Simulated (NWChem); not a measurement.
## C2H6FNSSi: single-point calculation

System: C2H6FNSSi.
Method: TPSS/def2-SVP, RKS (NWChem 7.3.0).

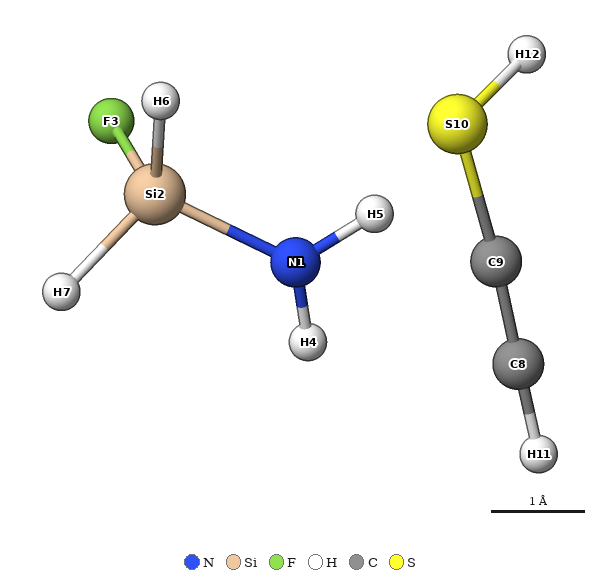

Fig. 1: The structure (ball-and-stick view, seen at a tilt; atoms are numbered from 1 in the order of the input).

## The input
```
start mymol
memory 2200 mb

geometry units angstroms noautosym nocenter noautoz
 N    -0.770240    0.348690   -0.618690
 Si    0.522360   -0.106010    0.379910
 F     0.506360   -1.644210    0.836310
 H    -0.795340    0.114790   -1.597090
 H    -1.690940    0.523190   -0.251890
 H     0.447160    0.685890    1.627210
 H     1.780660    0.077690   -0.375790
 C    -2.434660    2.852440   -1.589160
 C    -2.389510    2.907520   -0.387700
 S    -2.211860    3.065490    1.274770
 H    -2.485570    2.796030   -2.650640
 H    -3.274980    2.315620    1.619340
end

basis "ao basis" spherical bse
 * library def2-SVP
end

dft
 xc xtpss03 ctpss03
 grid fine
 convergence energy 1e-08
 iterations 100
 mulliken
 noprint "final vectors analysis"
end

task dft energy
```

Run on 1 thread of AMD EPYC (Zen 5), 16 GiB of memory available, shared host.

Launched with:
```bash
nwchem mymol.nw > mymol.out
```

## What the program printed
```
Northwest Computational Chemistry Package (NWChem) 7.3.0
             --------------------------------------------------------

           Job information
           ---------------

    nwchem branch   = 7.3.0
    use scalapack   = T
    input           = mymol.nw
    prefix          = mymol.
    data base       = ./mymol.db
    status          = startup
    nproc           =        1

           Memory information
           ------------------

    heap     =     72089596 doubles =      550.0 Mbytes
    stack    =     72089601 doubles =      550.0 Mbytes
    global   =    144179200 doubles =     1100.0 Mbytes (distinct from heap & stack)
    total    =    288358397 doubles =     2200.0 Mbytes
    verify   = yes
    hardfail = no

           Directory information
           ---------------------

  0 permanent = .
  0 scratch   = .

                                NWChem Input Module
                                -------------------

 Scaling coordinates for geometry "geometry" by  1.889725989
 (inverse scale =  0.529177249)

                             Geometry "geometry" -> ""
                             -------------------------

 Output coordinates in angstroms (scale by  1.889725989 to convert to a.u.)

  No.       Tag          Charge          X              Y              Z
 ---- ---------------- ---------- -------------- -------------- --------------
    1 N                    7.0000    -0.77024000     0.34869000    -0.61869000
    2 Si                  14.0000     0.52236000    -0.10601000     0.37991000
    3 F                    9.0000     0.50636000    -1.64421000     0.83631000
    4 H                    1.0000    -0.79534000     0.11479000    -1.59709000
    5 H                    1.0000    -1.69094000     0.52319000    -0.25189000
    6 H                    1.0000     0.44716000     0.68589000     1.62721000
    7 H                    1.0000     1.78066000     0.07769000    -0.37579000
    8 C                    6.0000    -2.43466000     2.85244000    -1.58916000
    9 C                    6.0000    -2.38951000     2.90752000    -0.38770000
   10 S                   16.0000    -2.21186000     3.06549000     1.27477000
   11 H                    1.0000    -2.48557000     2.79603000    -2.65064000
   12 H                    1.0000    -3.27498000     2.31562000     1.61934000

      Atomic Mass
      -----------

      N                 14.003070
      Si                27.976930
      F                 18.998400
      H                  1.007825
      C                 12.000000
      S                 31.972070

 Effective nuclear repulsion energy (a.u.)     323.4121461321

            Nuclear Dipole moment (a.u.)
            ----------------------------
        X                 Y               Z
 ---------------- ---------------- ----------------
  -120.7066065685   144.1475614157    29.1414644699

            XYZ format geometry
            -------------------
    12
 geometry
 N                    -0.77024000     0.34869000    -0.61869000
 Si                    0.52236000    -0.10601000     0.37991000
 F                     0.50636000    -1.64421000     0.83631000
 H                    -0.79534000     0.11479000    -1.59709000
 H                    -1.69094000     0.52319000    -0.25189000
 H                     0.44716000     0.68589000     1.62721000
 H                     1.78066000     0.07769000    -0.37579000
 C                    -2.43466000     2.85244000    -1.58916000
 C                    -2.38951000     2.90752000    -0.38770000
 S                    -2.21186000     3.06549000     1.27477000
 H                    -2.48557000     2.79603000    -2.65064000
 H                    -3.27498000     2.31562000     1.61934000

 ==============================================================================
                                internuclear distances
 ------------------------------------------------------------------------------
       center one      |      center two      | atomic units |  angstroms
 ------------------------------------------------------------------------------
    2 Si               |   1 N                |     3.20406  |     1.69551
    3 F                |   2 Si               |     3.03218  |     1.60456
    4 H                |   1 N                |     1.90160  |     1.00628
    5 H                |   1 N                |     1.90167  |     1.00632
    6 H                |   2 Si               |     2.79559  |     1.47936
    7 H                |   2 Si               |     2.79536  |     1.47924
    9 C                |   8 C                |     2.27442  |     1.20357
   10 S                |   9 C                |     3.17357  |     1.67938
   11 H                |   8 C                |     2.01104  |     1.06420
   12 H                |  10 S                |     2.54325  |     1.34583
 ------------------------------------------------------------------------------
                         number of included internuclear distances:         10
 ==============================================================================

 ==============================================================================
                                 internuclear angles
 ------------------------------------------------------------------------------
        center 1       |       center 2       |       center 3       |  degrees
 ------------------------------------------------------------------------------
    2 Si               |   1 N                |   4 H                |   121.96
    2 Si               |   1 N                |   5 H                |   121.96
    4 H                |   1 N                |   5 H                |   111.83
    1 N                |   2 Si               |   3 F                |   114.65
    1 N                |   2 Si               |   6 H                |   108.32
    1 N                |   2 Si               |   7 H                |   108.32
    3 F                |   2 Si               |   6 H                |   105.83
    3 F                |   2 Si               |   7 H                |   105.83
    6 H                |   2 Si               |   7 H                |   114.05
    9 C                |   8 C                |  11 H                |   179.28
    8 C                |   9 C                |  10 S                |   175.18
    9 C                |  10 S                |  12 H                |    96.75
 ------------------------------------------------------------------------------
                            number of included internuclear angles:         12
 ==============================================================================

 Summary of "ao basis" -> "" (spherical)
 ------------------------------------------------------------------------------
       Tag                 Description            Shells   Functions and Types
 ---------------- ------------------------------  ------  ---------------------
 *                          def2-SVP                  on all atoms

                                 NWChem DFT Module
                                 -----------------

                      Basis "ao basis" -> "ao basis" (spherical)
                      -----
  [basis functions not shown]

 Summary of "ao basis" -> "ao basis" (spherical)
 ------------------------------------------------------------------------------
       Tag                 Description            Shells   Functions and Types
 ---------------- ------------------------------  ------  ---------------------
 N                          def2-SVP                 6       14   3s2p1d
 Si                         def2-SVP                 8       18   4s3p1d
 F                          def2-SVP                 6       14   3s2p1d
 H                          def2-SVP                 3        5   2s1p
 C                          def2-SVP                 6       14   3s2p1d
 S                          def2-SVP                 8       18   4s3p1d

 Summary of "ao basis" -> "ao basis" (spherical)
 ------------------------------------------------------------------------------
       Tag                 Description            Shells   Functions and Types
 ---------------- ------------------------------  ------  ---------------------
 N                          def2-SVP                 6       14   3s2p1d
 Si                         def2-SVP                 8       18   4s3p1d
 F                          def2-SVP                 6       14   3s2p1d
 H                          def2-SVP                 3        5   2s1p
 C                          def2-SVP                 6       14   3s2p1d
 S                          def2-SVP                 8       18   4s3p1d

  Caching 1-el integrals
  itol2e modified to match energy
  convergence criterion.
  tol_rho modified to match energy
  convergence criterion.

            General Information
            -------------------
          SCF calculation type: DFT
          Wavefunction type:  closed shell.
          No. of atoms     :    12
          No. of electrons :    64
           Alpha electrons :    32
            Beta electrons :    32
          Charge           :     0
          Spin multiplicity:     1
          Use of symmetry is: off; symmetry adaption is: off
          Maximum number of iterations: 100
          AO basis - number of functions:   122
                     number of shells:    58
          Convergence on energy requested:  1.00D-08
          Convergence on density requested:  1.00D-05
          Convergence on gradient requested:  5.00D-04

              XC Information
              --------------
                  TPSS metaGGA Exchange Functional  1.000
             TPSS03 metaGGA Correlation Functional  1.000

             Grid Information
             ----------------
          Grid used for XC integration:  fine
          Radial quadrature: Mura-Knowles
          Angular quadrature: Lebedev.
          Tag              B.-S. Rad. Rad. Pts. Rad. Cut. Ang. Pts.
          ---              ---------- --------- --------- ---------
          N                   0.65       70          11.0       590
          Si                  1.10      123          13.0       770
          F                   0.50       70          14.0       590
          H                   0.35       60          14.0       590
          C                   0.70       70          13.0       590
          S                   1.00      123          13.0       770
          Grid pruning is: on
          Number of quadrature shells:   886
          Spatial weights used:  Erf1

          Convergence Information
          -----------------------
          Convergence aids based upon iterative change in
          total energy or number of iterations.
          Levelshifting, if invoked, occurs when the
          HOMO/LUMO gap drops below (HL_TOL):  1.00D-02
          DIIS, if invoked, will attempt to extrapolate
          using up to (NFOCK): 10 stored Fock matrices.

                    Damping( 0%)  Levelshifting(0.5)       DIIS
                  --------------- ------------------- ---------------
          dE  on:    start            ASAP                start
          dE off:    2 iters        100 iters           100 iters

      Screening Tolerance Information
      -------------------------------
          Density screening/tol_rho:  1.00D-11
          AO Gaussian exp screening on grid/accAOfunc:  18
          CD Gaussian exp screening on grid/accCDfunc:  20
          XC Gaussian exp screening on grid/accXCfunc:  20
          Schwarz screening/accCoul:  1.00D-09

      Superposition of Atomic Density Guess
      -------------------------------------

 Sum of atomic energies:        -917.86785085

      Non-variational initial energy
      ------------------------------

 Total energy =    -920.198921
 1-e energy   =   -1909.625158
 2-e energy   =     666.014092
 HOMO         =      -0.267379
 LUMO         =       0.040967

   Time after variat. SCF:      0.3

     ---------------------------------------------
      Total Density - Mulliken Population Analysis
     ---------------------------------------------

    Atom       Charge   Shell Charges
 -----------   ------   -------------------------------------------------------
    1 N    7     7.75   1.99  1.03  0.43  2.61  1.68  0.01
    2 Si  14    12.97   2.00  1.99  0.91  0.21  5.93  0.96  0.69  0.28
    3 F    9     9.57   1.99  1.15  0.78  3.53  2.13  0.00
    4 H    1     0.75   0.59  0.11  0.05
    5 H    1     0.75   0.59  0.12  0.05
    6 H    1     1.11   0.71  0.39  0.01
    7 H    1     1.11   0.71  0.39  0.01
    8 C    6     6.57   1.99  0.98  0.66  2.03  0.88  0.03
    9 C    6     5.78   1.99  0.96  0.11  1.85  0.81  0.05
   10 S   16    15.97   2.00  1.99  1.18  0.62  5.94  1.71  2.47  0.06
   11 H    1     0.88   0.63  0.22  0.03
   12 H    1     0.79   0.58  0.19  0.03
   Time prior to 1st pass:      0.3

 Grid_pts file          = ./mymol.gridpts.0
 Record size in doubles =  12289        No. of grid_pts per rec  =   3070
 Max. records in memory =    246        Max. recs in file   = *********

           Memory utilization after 1st SCF pass:
           Heap Space remaining (MW):       35.51            35506860
          Stack Space remaining (MW):       72.09            72088652

   convergence    iter        energy       DeltaE   RMS-Dens  Diis-err    time
 ---------------- ----- ----------------- --------- --------- ---------  ------
 d= 0,ls=0.0,diis     1   -921.6634014506 -1.25D+03  1.37D-02  8.59D-01     2.2
 d= 0,ls=0.0,diis     2   -921.5347704349  1.29D-01  9.14D-03  2.18D+00     3.9
 d= 0,ls=0.0,diis     3   -921.7416492000 -2.07D-01  3.90D-03  2.31D-01     5.5
 d= 0,ls=0.0,diis     4   -921.7565593972 -1.49D-02  1.75D-03  1.24D-01     7.2
 d= 0,ls=0.0,diis     5   -921.7720353071 -1.55D-02  3.03D-04  1.58D-03     9.1
  Resetting Diis
 d= 0,ls=0.0,diis     6   -921.7721786330 -1.43D-04  1.15D-04  3.66D-04    11.1
 d= 0,ls=0.0,diis     7   -921.7722178060 -3.92D-05  7.20D-05  2.52D-05    13.0
 d= 0,ls=0.0,diis     8   -921.7722117572  6.05D-06  4.59D-05  7.99D-05    14.9
 d= 0,ls=0.0,diis     9   -921.7722205816 -8.82D-06  1.03D-05  1.78D-06    16.8
 d= 0,ls=0.0,diis    10   -921.7722207496 -1.68D-07  3.73D-06  5.45D-07    18.8
 d= 0,ls=0.0,diis    11   -921.7722208214 -7.18D-08  5.41D-07  5.45D-09    20.8
 d= 0,ls=0.0,diis    12   -921.7722208220 -6.26D-10  1.48D-07  6.43D-10    22.7

         Total DFT energy =     -921.772220822030
      One electron energy =    -1914.352886938378
           Coulomb energy =      746.339632815703
    Exchange-Corr. energy =      -77.171112831431
 Nuclear repulsion energy =      323.412146132076

 Numeric. integr. density =       64.000001086629

     Total iterative time =     22.5s

     ---------------------------------------------
      Total Density - Mulliken Population Analysis
     ---------------------------------------------

    Atom       Charge   Shell Charges
 -----------   ------   -------------------------------------------------------
    1 N    7     7.35   1.99  0.98  0.42  2.49  1.47  0.01
    2 Si  14    13.33   2.00  1.98  0.97  0.11  5.93  1.22  0.72  0.40
    3 F    9     9.32   1.99  1.13  0.79  3.35  2.06  0.00
    4 H    1     0.87   0.72  0.11  0.05
    5 H    1     0.87   0.72  0.11  0.05
    6 H    1     1.13   0.76  0.35  0.01
    7 H    1     1.13   0.76  0.36  0.01
    8 C    6     6.43   1.99  0.91  0.73  2.03  0.75  0.02
    9 C    6     5.74   1.99  0.92  0.00  2.07  0.73  0.03
   10 S   16    15.95   2.00  1.98  1.25  0.59  5.92  1.84  2.27  0.09
   11 H    1     0.98   0.75  0.20  0.03
   12 H    1     0.90   0.73  0.14  0.03

     -------------------------------------------
      Total Density - Lowdin Population Analysis
     -------------------------------------------

    Atom       Charge   Shell Charges
 -----------   ------   -------------------------------------------------------
    1 N    7     7.19   1.97  0.70  0.43  2.27  1.79  0.02
    2 Si  14    13.51   2.00  1.93  0.61  0.32  5.81  1.24  0.97  0.63
    3 F    9     9.20   1.98  1.02  0.76  3.22  2.22  0.01
    4 H    1     0.93   0.60  0.21  0.13
    5 H    1     0.94   0.60  0.21  0.13
    6 H    1     1.12   0.67  0.43  0.02
    7 H    1     1.12   0.67  0.43  0.02
    8 C    6     6.08   1.97  0.63  0.36  1.84  1.22  0.05
    9 C    6     6.23   1.97  0.65  0.34  1.90  1.30  0.08
   10 S   16    15.71   2.00  1.95  0.95  0.63  5.81  1.89  2.37  0.12
   11 H    1     0.96   0.61  0.27  0.08
   12 H    1     1.00   0.63  0.29  0.08

 center of mass
 --------------
 x =  -1.86250318 y =   2.21814380 z =   0.51080239

 moments of inertia (a.u.)
 ------------------
        1822.773853439161         990.998497520192         -83.914898503370
         990.998497520192        1193.749418073218          54.249389938343
         -83.914898503370          54.249389938343        2209.942480268811

     Multipole analysis of the density
     ---------------------------------

     L   x y z        total         alpha         beta         nuclear
     -   - - -        -----         -----         ----         -------
     0   0 0 0     -0.000000    -32.000000    -32.000000     64.000000

     1   1 0 0     -0.849635     59.928486     59.928486   -120.706607
     1   0 1 0      0.269307    -71.939127    -71.939127    144.147561
     1   0 0 1     -0.434427    -14.787946    -14.787946     29.141464

     2   2 0 0    -33.122114   -341.791790   -341.791790    650.461465
     2   1 1 0      0.177292    387.644094    387.644094   -775.110896
     2   1 0 1     -0.875473      5.590086      5.590086    -12.055645
     2   0 2 0    -42.632197   -537.653989   -537.653989   1032.675780
     2   0 1 1      0.938706    -19.571537    -19.571537     40.081781
     2   0 0 2    -31.926070   -137.559926   -137.559926    243.193783

 Task  times  cpu:       22.7s     wall:       22.7s
 Total times  cpu:       22.8s     wall:       22.8s
```

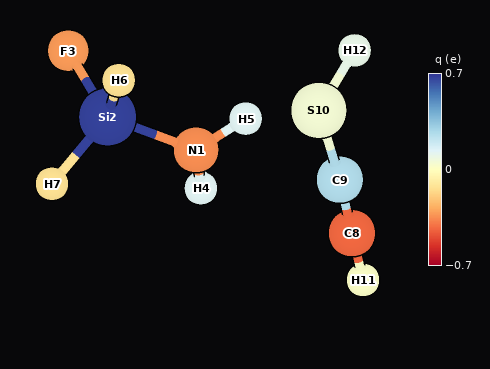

Fig. 2: Mulliken charges, as the colour of each atom (ball-and-stick view, seen at a tilt; atoms are numbered from 1 in the order of the input). By element: N −0.35, Si +0.67, F −0.32, H −0.13 to +0.13, C −0.43 to +0.26 and S +0.05 e.

## Summary

| quantity | value |
| --- | --- |
| outcome | converged |
| total energy | −921.772221 hartree |
| basis functions | 122 |
| dipole moment | 2.52 D |
| wall time | 23 s |
| peak memory | 0.12 GiB |
